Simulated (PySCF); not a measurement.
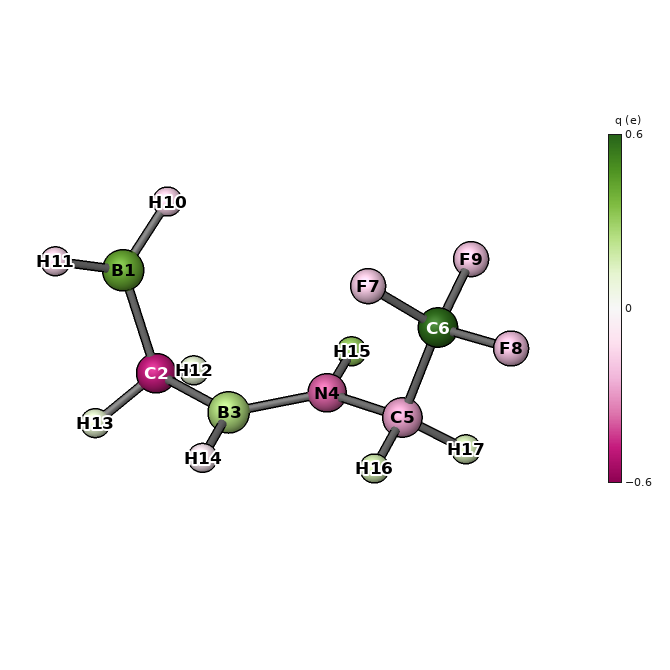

Atoms are coloured by their ESP-fitted charges. The geometry was computed by an optimisation with GFN2-xTB. No frequency run is at hand to confirm it as a minimum. Level of theory: PBE0/pcSseg-1, gas phase (PySCF 2.14.0).

Give the ESP-fitted charges atom by atom.

```
atom  value (e)
  B1       0.42
  C2      −0.48
  B3       0.26
  N4      −0.39
  C5      −0.28
  C6       0.58
  F7      −0.18
  F8      −0.21
  F9      −0.19
 H10      −0.16
 H11      −0.15
 H12       0.10
 H13       0.12
 H14      −0.07
 H15       0.31
 H16       0.17
 H17       0.15
```

The geometry is semi-empirical. Around B such bond lengths and angles can be off by a tenth of an ångström or more and by several degrees, and values that hang on the shape move with them.

The PBE0/pcSseg-1 NMR shielding run behind this (17 atoms in its input) needed 29 s of wall time on one thread of Intel Xeon Platinum 8488C, with a peak memory of 0.84 GiB. The host was shared with other jobs.
